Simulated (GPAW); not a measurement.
## 1 ML Co on Ta(001), 1 substrate layers: one coupling from two orders, and a test

Can a spin model with one coupling foretell the energy of a further order of 1 ML Co on Ta(001), 1 substrate layers?

Method: PBE; plane waves with GPAW's PAW setups, scalar-relativistic, in GPAW 26.7.0.

**1. The starting structure**

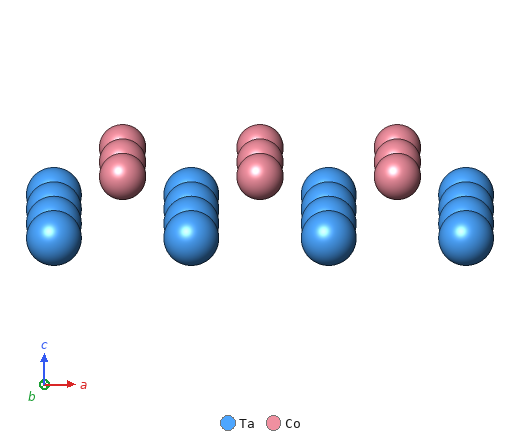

The starting structure, seen nearly edge on (tantalum blue, cobalt pink). 3×3×1 cells are drawn. Some periodic images of atoms are drawn too.

The cell holds 2 atoms: 1 Ta and 1 Co. Its edges and angles: a = 3.303 Å, b = 3.303 Å, c = 15.315 Å, α = 90.0°, β = 90.0°, γ = 90.0°. pseudomorphic film on the substrate's lattice, hard-sphere layer spacings, unrelaxed, 14 A of vacuum. Vacuum lies along c.

Coordinates:

```cif
data_structure
_symmetry_space_group_name_H-M 'P 1'
_symmetry_Int_Tables_number 1
_cell_length_a 3.3026
_cell_length_b 3.3026
_cell_length_c 15.3150
_cell_angle_alpha 90.000
_cell_angle_beta 90.000
_cell_angle_gamma 90.000
_cell_volume 167.04
loop_
_atom_site_label
_atom_site_type_symbol
_atom_site_fract_x
_atom_site_fract_y
_atom_site_fract_z
_atom_site_occupancy
Ta1 Ta 0.00000 0.00000 0.45707 1
Co2 Co 0.50000 0.50000 0.54293 1
```

**2. The parallel order**

All energies count from this run.

The input, order1.py:

```python
import json
import numpy as np
from ase import Atoms
from ase.parallel import paropen, parprint
from gpaw import GPAW

atoms = Atoms(['Ta', 'Co'],
    cell=[[3.30256, 0.0, 0.0],
         [0.0, 3.30256, 0.0],
         [0.0, 0.0, 15.314998]],
    scaled_positions=[[0.0, 0.0, 0.457068],
         [0.5, 0.5, 0.542932]],
    pbc=True,
    magmoms=[0.0, 2.0])
atoms.calc = GPAW(mode={'name': 'pw', 'ecut': 550},
    xc='PBE',
    kpts={'size': (8, 8, 1), 'gamma': True},
    occupations={'name': 'fermi-dirac', 'width': 0.1},
    convergence={'density': 1e-05, 'energy': 1e-05},
    maxiter=200,
    symmetry={'tolerance': 1e-4},
    txt='order1.txt')
e = atoms.get_potential_energy(force_consistent=True)
res = {'free_energy': e, 'energy_sigma0': atoms.get_potential_energy(), 'fermi_energy': atoms.calc.get_fermi_level()}
res['moments'] = atoms.get_magnetic_moments().tolist()
res['total'] = atoms.get_magnetic_moment()
parprint('site moments (muB):', np.round(res['moments'], 3))
parprint(f"total moment: {res['total']:.3f} muB")
parprint(f'free energy: {e:.6f} eV')
atoms.calc.write('order1.gpw')
with paropen('results.json', 'w') as f:
    json.dump(res, f)
```

On the command line:

```
OMP_NUM_THREADS=1 python3 order1.py > order1.log
```

The program printed:

```text
site moments (muB): [0.244 1.354]
total moment: 1.972 muB
free energy: -14.442245 eV

--- order1.txt ---
Input parameters:
  mode=PW(ecut=550),
  convergence={'density': 1e-05, 'energy': 1e-05},
  kpts=MonkhorstPack(size=(8, 8, 1), gamma=True),
  maxiter=200,
  occupations=Occupations(name='fermi-dirac', width=0.1),
  symmetry=Symmetry(tolerance=0.0001),
  xc=XC(name='PBE')

Diagonalizing LCAO Hamiltonian
[...]
|          6 |        -4.255 |     1.000 |        -3.394 |     1.000 |
|          7 |        -3.086 |     1.000 |        -2.246 |     1.000 |
[...]
|         15 |         1.610 |     0.000 |         1.800 |     0.000 |
|         16 |         1.969 |     0.000 |         2.337 |     0.000 |
|         17 |         2.885 |     0.000 |         3.242 |     0.000 |
|         18 |         3.420 |     0.000 |         3.645 |     0.000 |

No gap
No difference between direct/indirect transitions


[key lines of the parts left out:]
Free energy:     -14.442245
Converged in 24 steps
dipole moment: (-11.887360, -11.887360, -0.013636)  # |e|*Ang
Fermi level: -1.424
```

Wall time 95 s (1 MPI rank of Intel Xeon Platinum 8259CL at 2.50GHz (Skylake/Cascade Lake), shared host); peak memory 0.26 GiB.

Spin moment in the augmentation sphere by atom:

| atom | spin moment in the augmentation sphere (μB) |
| --- | --- |
| Ta1 | 0.24 |
| Co2 | 1.35 |

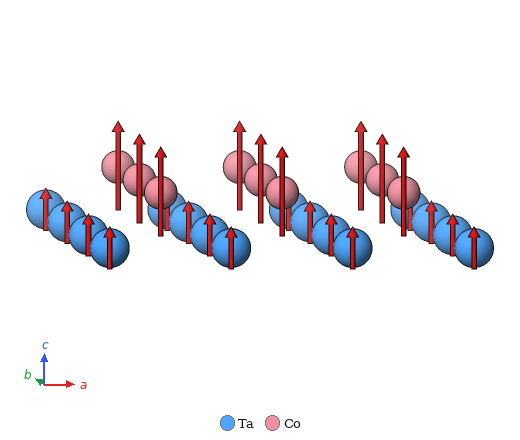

Spin moment in the augmentation sphere as arrows, the longest 1.35 μB. Up and down stand for the sign. Arrows give size and sign along the axis of quantisation, drawn up and down the page. Each arrow also spans its atom, so small moments look longer than they are. 3×3×1 cells are drawn. Some periodic images of atoms are drawn too.

This step gave:

```yaml
magnetization: 1.972 μB
final_state: ferromagnetic
```

After 24 cycles the largest moment stands at 1.35 μB.

**3. The orders used for the fit**

The other orders were run with the same settings, on meshes that hold the same points. Free energies (smearing 0.1 eV, its entropy term included) are divided by the number of Co atoms; q is in fractions of the reciprocal vectors of the first run's cell.

```csv
order,atoms,mesh,free energy (eV),eV per Co,largest moment (μB)
F +,2,8×8×1,-14.4422,-14.4422,1.35
"AF q=(1/2,1/2,0) +-",4,4×8×1,-28.9342,-14.4671,1.49
```

**4. Counting neighbours**

With E = −Σ J e_i·e_j over ordered pairs of unit vectors, turning a neighbour from parallel to opposed costs 2J a Co atom. So an order lies 2 Σ n J over the parallel one, n being the opposed neighbours in each shell.

| shell | distance (Å) | neighbours | opposed in AF q=(1/2,1/2,0) +- | opposed in AF q=(0,1/2,0) +- |
| --- | --- | --- | --- | --- |
| J1 | 3.30 | 4 | 4 | 2 |
| J2 | 4.67 | 4 | 0 | 4 |

Only J1 is kept.

**5. Solving**

```
2 × 4 × J1 = -24.87 meV    (AF q=(1/2,1/2,0) +-)
J1 = -3.11 meV
```

**6. The test**

The couplings now give the orders that were left out:

```
2 × 2 × (-3.11) = -12.44 meV    (AF q=(0,1/2,0) +-)
```

The runs themselves:

```
            order  atoms   mesh  free energy (eV)  eV per Co  largest moment (μB)  over the parallel order (meV)  foretold (meV)
AF q=(0,1/2,0) +-      4  8×4×1          -28.9036   -14.4518                 1.50                          -9.57          -12.44
```

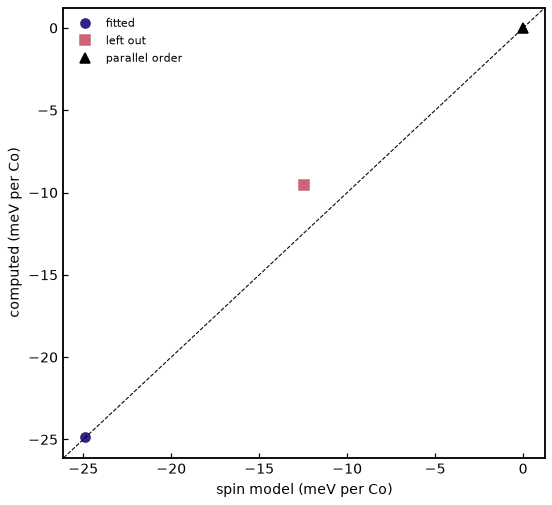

Computed energies of the orders against the model; the dashed line marks agreement.

**7. One more shell**

The miss asks for the next shell, which takes one more order into the fit and leaves none for a test.

```
2 × 4 × J1 = -24.87 meV    (AF q=(1/2,1/2,0) +-)
2 × 2 × J1 + 2 × 4 × J2 = -9.57 meV    (AF q=(0,1/2,0) +-)
J1 = -3.11 meV
J2 = +0.36 meV
```

**8. Summary of results**

```yaml
j1_co_co_at_3p30_a: -3.11 meV
largest_miss_on_the_orders_left_out: 2.9 meV
j1_with_2_shells: -3.11 meV
j2_with_2_shells: 0.36 meV
```

In words: The model misses the order left out by 2.9 meV, 12 % of the span of the orders, so it holds only roughly. With the next shell added the couplings are J1 = -3.11 and J2 = +0.36 meV, untested. The first dropped shell that the test feels is J2 at 4.67 Å. The site moments spread by 9.6 % over the orders, so moments are not rigid and part of the miss lies outside a spin model. In a metal couplings reach far, and the mesh was not tested. The couplings are effective ones: further shells with opposed neighbours are folded into them or show in the miss. No mean-field temperature is given: it needs a model that holds, an unfrustrated order and couplings in all three dimensions.

[Logs and program files are shortened in this print: banners, set-up blocks, solver, clock and traceback lines can be left out without a mark of their own.]

[Logs are printed without paths, hosts, clocks, repeated set-up lines and the standing remarks that a program may print on its own settings, such as how far it seeks lower states.]

[Hosts, paths, dates, database ids (printed as entryN), source tags and the programs' standing remarks are cut or masked in the printed files.]

[Where a cell is said to come from a database of computed structures, the database is the Materials Project.]
